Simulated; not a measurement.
## InSe/InSe (GaSe type bilayer): band gap by G0W0 on PBEsol

How far does one-shot GW move the PBEsol gap of InSe/InSe (GaSe type bilayer)?

Method: PBEsol, then G0W0 on it, plane waves, PAW.

### 1. The starting structure

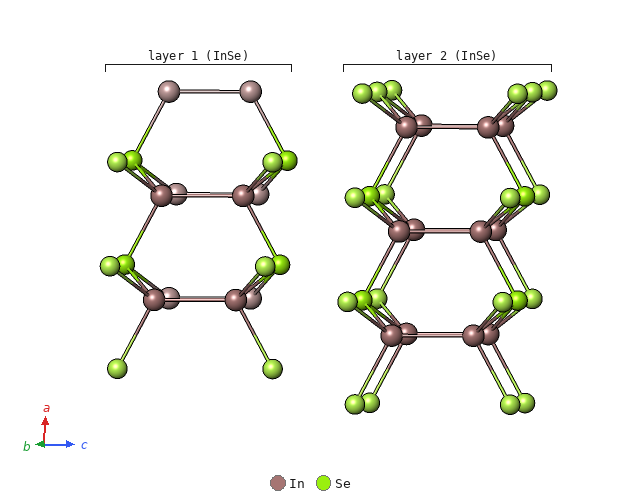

Start, viewed from the side, with the c axis across the page; indium brown, selenium green. 2×1×1 cells are drawn. Some periodic images of atoms are drawn too.

The cell holds 8 atoms: 4 In and 4 Se. Cell: a = 4.090 Å, b = 4.090 Å, c = 54.800 Å, α = 90.0°, β = 90.0°, γ = 120.0°. It derives from In1Se1. Regions: layer 1 (InSe), 4 atoms (2 In and 2 Se); layer 2 (InSe), 4 atoms (2 In and 2 Se). Vacuum lies along c.

The start is a generated structure, not a measured one. In the band run's own cell and settings the largest force is 0.06 eV/Å. The Coulomb interaction is cut off across the vacuum.

The logs state that the PAW files were generated under PBE.

### 2. Relaxing the structure

The structure is relaxed first.

This step: DFT, PBEsol-D3(BJ), plane waves, PAW; PAW set soft_1.

input.yaml

```yaml
crystal:
  lattice:
    - [4.09, 0.0, 0.0]
    - [-2.045, 3.5420439015, 0.0]
    - [0.0, 0.0, 54.8]
  atoms:
    - { symbol: In, position: [0.3333333333, 0.6666666667, 0.448540146] }
    - { symbol: In, position: [0.3333333333, 0.6666666667, 0.3970802919] }
    - { symbol: Se, position: [0.6666666667, 0.3333333333, 0.4717153284] }
    - { symbol: Se, position: [0.6666666667, 0.3333333333, 0.3739051095] }
    - { symbol: In, position: [0.0, 0.0, 0.6029197081] }
    - { symbol: In, position: [0.0, 0.0, 0.551459854] }
    - { symbol: Se, position: [0.3333333333, 0.6666666667, 0.6260948905] }
    - { symbol: Se, position: [0.3333333333, 0.6666666667, 0.5282846716] }
  periodic: [true, true, false]
kpoints:
  mp_grid: { grid: [6, 6, 1] }
hamiltonian:
  xc: pbesol
  dispersion: d3bj
  pseudopotentials: { kind: paw, paw: { folder: soft_1 }, xc_functional: pbe }
scf:
  occupations: { method: fermi_dirac, width: 0.02 }
relax:
  f_tol: 0.01
  max_steps: 100
  cell: {}
```

Command:

```
$ dft run input.yaml --threads 2 --pin off --max-ram 92160MiB --backend cuda --events-out ev --progress --plain --runs-dir out --devices 1 --max-vram 13GiB
```

Numbers of over 12 decimals in the logs are rounded to 6 here.

Output:

```text
GPUs: using 1 of 1 available (devices: 1).
Engine: dft, x86_64-unknown-linux-gnu
Pseudopotentials: kind: paw
Pseudopotential: In, paw, valence charge 13, recommended cutoff 420 eV (normal), soft_1/In.paw
Pseudopotential: Se, paw, valence charge 16, recommended cutoff 420 eV (normal), soft_1/Se.paw
Functional definition: PBEsol
  exchange = pbesol_x
  correlation = pbesol_c
device memory: the entry about to start is reckoned to put 4.2 GiB on a device that reports 39.3 GiB free (of which the cap on the GPU budget leaves the run 13.0 GiB)
GPU FFT provider: cuFFT
GPU libraries: cuBLAS 13.8.2, cuFFT 12.4.0, cuSOLVER 12.3.4
Crystal: 8 atoms, lattice volume = 793.885 Å³
Basis set: ecut = 420 eV, 15423 PW (Γ), exchange–correlation on 60×60×750 points (8 copies of the dense FFT grid, shifted against one another)
Bands: 70, of which v1, the nominal top of the filled ones, is band 58 counted from 1 (57 counted from 0)
Symmetry: 6 space group operations
Space group: P3m1 (ITA 156), of the structure as read, at distance tolerance 9.3e-5 Å
k-points: 7 of 36 (time reversal used)
Non-local potential: In, projectors of the file, l = 0: 2, l = 1: 2, l = 2: 2, l = 3: 1
Non-local potential: Se, projectors of the file, l = 0: 2, l = 1: 2, l = 2: 3, l = 3: 1
PAW form: soft (Blöchl's): semilocal exchange-correlation on the pseudo side does not see the compensation charge
PAW frozen core: In, regenerated for the run's functional, and the local potential with it (the file was generated under x = pbe(κ = 0.804, μ = 0.219515), c = pbe(β = 0.066725))
PAW frozen core: Se, regenerated for the run's functional, and the local potential with it (the file was generated under x = pbe(κ = 0.804, μ = 0.219515), c = pbe(β = 0.066725))
PAW one-centre angular grid: In, 590 points (default); XC on 64 Gauss nodes
PAW one-centre angular grid: Se, 590 points (default); XC on 64 Gauss nodes
Initial density: superposition of atomic densities (neutral atoms: chi_scale 0, normalization atom)
Initial wavefunctions: pseudopotential atomic-orbital guess
GPU buffer pool allocated for 337500 grid points (all kernels)
GPU transforms: local potential and band sums: pruned to the plane-wave sphere, on 27×27×375
Functional: x = pbesol(κ = 0.804, μ = 0.123457), c = pbesol(β = 0.046)
SCF iter   1: F=—  HF=-43805.287418 eV  |F-HF|=—  |Δ(HF+E_count)|=         —  Δρ=1.54e-2  dr2=3.61e0  ethr=3.10e-3  ⟨swp⟩=10.7  Hψ=2433  notcnv=0  defer=2
preconditioner: auto → Resta (q_TF=auto, 1.980 Å⁻¹)  ε∞=1.7  [insulator: Δε(μ)=1.029 eV  Ē_g=13.388 eV  σ=0.020 eV  W_gap=1.00  n_scr=124 (ndim 8)  ℏωp=11.5 eV  f_vac=0.682  D(μ)=0.00/eV (n_scr^D=0)  ε∞_Penn≈1.7  vacuum switching on, ρ_ref=1.3e-2 e/Å³]
SCF iter   2: F=—  HF=-43804.489728 eV  |F-HF|=—  |Δ(HF+E_count)|=   7.98e-1  Δρ=7.81e-3  dr2=9.99e-1  ethr=3.10e-3  ⟨swp⟩=4.6  Hψ=915  notcnv=0  defer=50
SCF iter   3: F=—  HF=-43804.365178 eV  |F-HF|=—  |Δ(HF+E_count)|=   1.25e-1  Δρ=4.43e-3  dr2=2.35e-1  ethr=8.62e-4  ⟨swp⟩=3.9  Hψ=837  notcnv=0  defer=48
SCF iter   4: F=—  HF=-43804.339495 eV  |F-HF|=—  |Δ(HF+E_count)|=   2.57e-2  Δρ=1.86e-3  dr2=3.82e-2  ethr=2.03e-4  ⟨swp⟩=3.1  Hψ=775  notcnv=0  defer=48
SCF iter   5: F=—  HF=-43804.342031 eV  |F-HF|=—  |Δ(HF+E_count)|=   2.54e-3  Δρ=8.21e-4  dr2=7.54e-2  ethr=3.30e-5  ⟨swp⟩=4.0  Hψ=752  notcnv=0  defer=48
SCF iter   6: F=—  HF=-43804.335492 eV  |F-HF|=—  |Δ(HF+E_count)|=   6.54e-3  Δρ=2.68e-4  dr2=8.80e-4  ethr=3.30e-5  ⟨swp⟩=2.4  Hψ=559  notcnv=0  defer=50
SCF iter   7: F=—  HF=-43804.335827 eV  |F-HF|=—  |Δ(HF+E_count)|=   3.35e-4  Δρ=2.17e-4  dr2=4.53e-3  ethr=7.59e-7  ⟨swp⟩=2.9  Hψ=1013  notcnv=0  defer=50
SCF iter   8: F=—  HF=-43804.335754 eV  |F-HF|=—  |Δ(HF+E_count)|=   7.32e-5  Δρ=1.22e-4  dr2=1.86e-4  ethr=7.59e-7  ⟨swp⟩=2.4  Hψ=613  notcnv=0  defer=50
SCF iter   9: F=—  HF=-43804.335403 eV  |F-HF|=—  |Δ(HF+E_count)|=   3.51e-4  Δρ=3.35e-5  dr2=1.12e-5  ethr=1.61e-7  ⟨swp⟩=3.1  Hψ=875  notcnv=0  defer=50
SCF iter  10: F=—  HF=-43804.335898 eV  |F-HF|=—  |Δ(HF+E_count)|=   4.95e-4  Δρ=8.67e-6  dr2=3.03e-6  ethr=9.67e-9  ⟨swp⟩=2.9  Hψ=941  notcnv=0  defer=50
SCF iter  11: F=—  HF=-43804.335898 eV  |F-HF|=—  |Δ(HF+E_count)|=   9.32e-8  Δρ=5.11e-6  dr2=1.28e-6  ethr=2.61e-9  ⟨swp⟩=3.0  Hψ=788  notcnv=0  defer=50
SCF iter  12: F=-43804.335898 eV  HF=-43804.335898 eV  |F-HF|=3.57e-8  |Δ(HF+E_count)|=   1.59e-7  Δρ=1.96e-6  dr2=7.05e-8  ethr=8.62e-11  ⟨swp⟩=5.0  Hψ=2232  notcnv=0
SCF 1 converged in 12 iterations: F = -43804.335898 eV  dr2 = 7.05e-8
  greatest PAW one-centre occupation: 1.000 electrons in one spin orbital (limit 2), on the Se atom at site 7 (counted from 0), in its partial waves of l = 2
relax step   1: F+E_penalty+E_count = -43804.33589751 eV  Δ(F+E_penalty+E_count) = +0.000e0 eV  max|allowed force component| = 3.096e-1 eV/Å  Δτ_max = 0.0000 Å  P = -5.889 N/m  Ω = 793.885 Å³  fix = [c, alpha, beta]  reactions: c +0.000 N/m  (12 SCF iters, dr2 threshold 1.00e-7 eV, accepted)
[...]
relax step   2: F+E_penalty+E_count = -43804.47567796 eV  Δ(F+E_penalty+E_count) = -1.398e-1 eV  max|allowed force component| = 3.239e-1 eV/Å  Δτ_max = 0.1912 Å  P = +0.512 N/m  Ω = 748.652 Å³  energy of the carried Pulay correction = +1.272e-3 eV  fix = [c, alpha, beta]  reactions: c +0.000 N/m  (10 SCF iters, dr2 threshold 8.00e-7 eV, accepted)
[...]
relax step   3: F+E_penalty+E_count = -43804.54854695 eV  Δ(F+E_penalty+E_count) = -7.287e-2 eV  max|allowed force component| = 1.830e-1 eV/Å  Δτ_max = 0.1917 Å  P = -0.067 N/m  Ω = 736.595 Å³  energy of the carried Pulay correction = +1.632e-3 eV  fix = [c, alpha, beta]  reactions: c -0.000 N/m  (9 SCF iters, dr2 threshold 8.00e-7 eV, accepted)
[...]
relax step   4: F+E_penalty+E_count = -43804.55314842 eV  Δ(F+E_penalty+E_count) = -4.601e-3 eV  max|allowed force component| = 6.851e-2 eV/Å  Δτ_max = 0.0967 Å  P = -0.419 N/m  Ω = 751.046 Å³  energy of the carried Pulay correction = +1.201e-3 eV  fix = [c, alpha, beta]  reactions: c -0.000 N/m  (9 SCF iters, dr2 threshold 8.00e-7 eV, accepted)
[...]
relax step   5: F+E_penalty+E_count = -43804.55735762 eV  Δ(F+E_penalty+E_count) = -4.209e-3 eV  max|allowed force component| = 1.095e-2 eV/Å  Δτ_max = 0.0685 Å  P = -0.114 N/m  Ω = 743.733 Å³  energy of the carried Pulay correction = +1.418e-3 eV  fix = [c, alpha, beta]  reactions: c -0.000 N/m  (9 SCF iters, dr2 threshold 2.93e-7 eV, accepted)
[...]
relax step   6: F+E_penalty+E_count = -43804.55766120 eV  Δ(F+E_penalty+E_count) = -3.036e-4 eV  max|allowed force component| = 2.977e-3 eV/Å  Δτ_max = 0.0114 Å  P = -0.017 N/m  Ω = 743.156 Å³  energy of the carried Pulay correction = +1.435e-3 eV  fix = [c, alpha, beta]  reactions: c -0.000 N/m  (9 SCF iters, dr2 threshold 7.49e-9 eV, accepted)
[...]
relax step   7: F+E_penalty+E_count = -43804.55630917 eV  Δ(F+E_penalty+E_count) = +1.352e-3 eV  max|allowed force component| = 2.880e-3 eV/Å  Δτ_max = 0.0000 Å  P = -0.021 N/m  Ω = 743.156 Å³  fix = [c, alpha, beta]  reactions: c -0.000 N/m  stress off target by 2.07e-2 N/m on what of the cell is left free  SCF on the basis re-selected at this cell (its energy is not comparable with the rows above)  (9 SCF iters)
basis re-selected at this cell: Δ(F+E_penalty+E_count) = +1.352e-3 eV, ΔP = -0.004 N/m vs the last step (what re-selecting the basis moved, of the pressure what is left beyond the Pulay correction that the steps carried, after the strain that the cell walked since its last selection, with what the two solves' SCF thresholds leave and, on support functions, any second-order correction that the steps lacked; it is no measure of the basis error at this ecutwfc). The dense FFT grid was sized anew with the basis: this SCF ran on 27×27×375 points, the steps before it on 30×30×375, so part of this shift can come from that change (see relax.cell in the input reference). [rest of the remark cut]
SCF converged after 9 iterations
Free energy (F): -43804.556309 eV
Harris-Foulkes:  -43804.556309 eV  (|F-HF|=4.66e-10)
Internal energy: -43804.556309 eV  (E = F + TS)
E sigma→0 (E₀):  -43804.556309 eV
Fermi energy:    -5.037553 eV
--- Per-component energies (eV) ---
  E_band       = -3277.557993
  E_kinetic    = 1320.145653
  E_local      = -767549.161213  (includes V_loc(G=0)·N_el)
  E_nonlocal   = -96.646363
  E_hartree    = 382817.581794
  E_xc         = -904.812081
  E_vxc        = -719.485133  (∫ρ·V_xc dr)
  E_paw        = -24898.024789  (= ΣΔE_a)
  E_vpaw       = -1867.574230  (= ΣTr[D̂ρ^β])
  E_aug_tail   = -0.000910  (compensation charges beyond the density's cutoff)
  E_ewald      = 365503.441791
  E_disp       = -2.057611  (pairwise vdW)
  E_core_change = 4.977421  (= ΣΔE_core)
  E_smearing   = -0.000000  (= −TS)
  E_closure    = -0.000000  (closes the sum)
  Σ components = -43804.556309   (vs F -43804.556309, Δ=0.00e0)
--- Forces (eV/Å), atoms counted from 1 ---
  atom   1  In     0.00000000    -0.00000000    -0.00244504
  atom   2  In    -0.00000000    -0.00000000     0.00082524
  atom   3  Se    -0.00000000    -0.00000000     0.00288043
  atom   4  Se     0.00000000     0.00000000     0.00283123
  atom   5  In    -0.00000000    -0.00000000    -0.00124423
  atom   6  In     0.00000000    -0.00000000     0.00244211
  atom   7  Se     0.00000000     0.00000000    -0.00287614
  atom   8  Se     0.00000000     0.00000000    -0.00241374
  max |Σ_I F_I| component: 1.48e-7 eV/Å
--- 2D stress c σ (N/m, compression-positive) ---
       -0.020707       0.000000      -0.000000
        0.000000      -0.020707       0.000000
       -0.000000       0.000000      -0.000000
  P = ½ c Tr σ = -0.0207 N/m
--- Band table (eV; the first three rows and the last of 7) ---
  k-point 0: bands = [... 54 lower, -6.3407, -6.2690, -6.2690, -5.6994, -4.4682, -3.6735, -3.0620, -2.9438, ... 8 higher]
  k-point 1: bands = [... 54 lower, -6.6505, -6.5259, -6.2196, -5.6429, -3.3846, -3.1226, -2.4537, -2.3440, ... 8 higher]
  k-point 2: bands = [... 54 lower, -7.1688, -6.9996, -6.4937, -6.2923, -3.7210, -3.4768, -3.2798, -3.0240, ... 8 higher]
  k-point 6: bands = [... 54 lower, -7.4942, -7.3386, -7.1524, -6.9216, -3.6496, -3.5263, -2.7707, -2.7267, ... 8 higher]
  ° read free of the cell's end (the report's vacuum.weakly_bound_levels)
--- Relaxed structure (6 steps of the walk, 6 accepted, 1 SCFs on fresh bases) ---
  F+E_penalty+E_count = -43804.55630917 eV   max|allowed force component| = 2.880e-3 eV/Å   (the final SCF, on the basis selected at the relaxed cell)
  cell:  # Å, volume = 743.1556 Å³
    - [3.957166, -9.831689000770242e-18, 0]
    - [-1.978583, 3.427006, 0]
    - [0, 0, 54.8]
  atoms:
    - { symbol: In, position: [0.333333, 0.666667, 0.451293] }
    - { symbol: In, position: [0.333333, 0.666667, 0.401067] }
    - { symbol: Se, position: [0.666667, 0.333333, 0.474873] }
    - { symbol: Se, position: [0.666667, 0.333333, 0.377416] }
    - { symbol: In, position: [-1.8503717076008887e-17, -3.238150488543893e-17, 0.598924] }
    - { symbol: In, position: [-1.8503717076008884e-17, -3.238150488543893e-17, 0.548701] }
    - { symbol: Se, position: [0.333333, 0.666667, 0.622576] }
    - { symbol: Se, position: [0.333333, 0.666667, 0.525151] }
```

Run time: 31 s. Hardware: 1 × NVIDIA H100 80GB HBM3 (shared by 6 runs) with 2 threads of AMD EPYC 7R13 (Zen 3), shared host; peak memory 1.1 GiB.

The steps of the relaxation:

```tsv
step	energy less that of the first step (eV)	largest force component (eV/Å)	volume (Å³)
1	0.0000	0.3096	793.89
2	-0.1398	0.3239	748.65
3	-0.2126	0.1830	736.60
4	-0.2173	0.0685	751.05
5	-0.2215	0.0109	743.73
6	-0.2218	0.0030	743.16
7*	-0.2204	0.0029	743.16
```

Relaxation steps marked * repeat the geometry before them on a plane-wave basis chosen anew for their cell, so energy and pressure can jump there.

The run keeps the 6 symmetry operations that it works with, so distortions that break them were not tested.

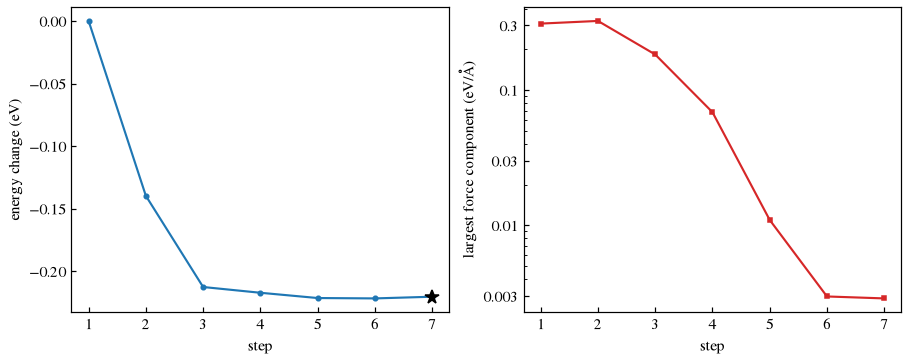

Energy and largest force along the relaxation. Stars mark steps on a basis chosen anew.

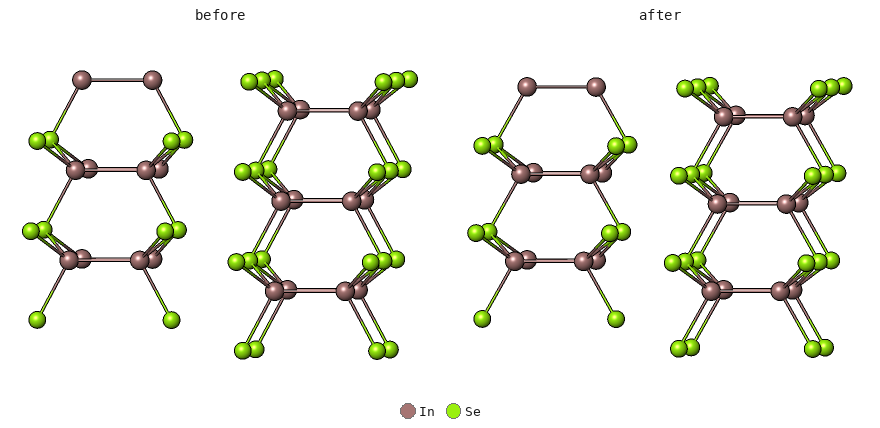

The structure before and after the relaxation, drawn at the same scale.

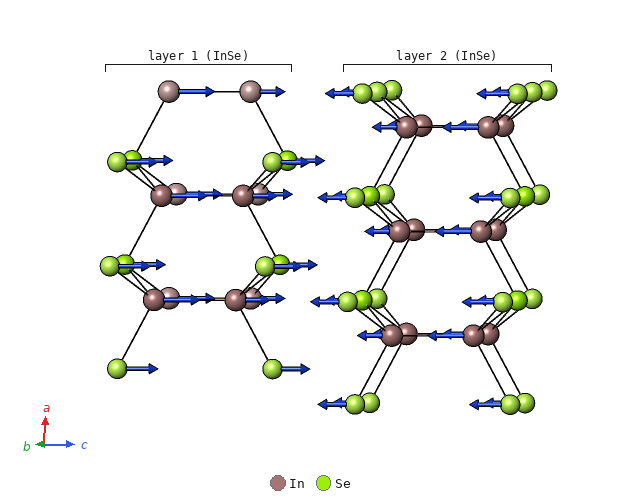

Displacements in the relaxation, exaggerated, measured against the changing cell; the longest in the cell stands for 0.22 Å. 2×1×1 cells are drawn. Some periodic images of atoms are drawn too.

```tsv
cell as run	before	after	change
a (Å)	4.090	3.957	-3.2 %
b (Å)	4.090	3.957	-3.2 %
```

The atoms that moved most (Å, along periodic axes as changes of fractional coordinates times the final cell, across vacuum about the mean position):

```tsv
atom	dx	dy	dz	length
In5	0.000	0.000	-0.219	0.219
In2	0.000	0.000	0.218	0.218
Se7	0.000	0.000	-0.193	0.193
Se4	0.000	0.000	0.192	0.192
Se3	0.000	0.000	0.173	0.173
Se8	0.000	0.000	-0.172	0.172
In6	0.000	0.000	-0.151	0.151
In1	0.000	0.000	0.151	0.151
```

The program's warnings for this run: band table not solved further.

(Part 1 of 3 ends here.)

[Paths, hosts, dates, memory and timing lines, banners, echoed tables and standing remarks are left out of the program output.]

[Logs are printed without paths, hosts, clocks, repeated set-up lines and the standing remarks that a program may print on its own settings, such as how far it seeks lower states.]

[Runs of the session that timed out or met a known fault of the program may be left out.]

[Cells called generated may have been cut or substituted from an entry of the Crystallography Open Database or the Materials Project.]

[Hosts, paths, dates, database ids (printed as entryN), source tags and the programs' standing remarks are cut or masked in the printed files.]
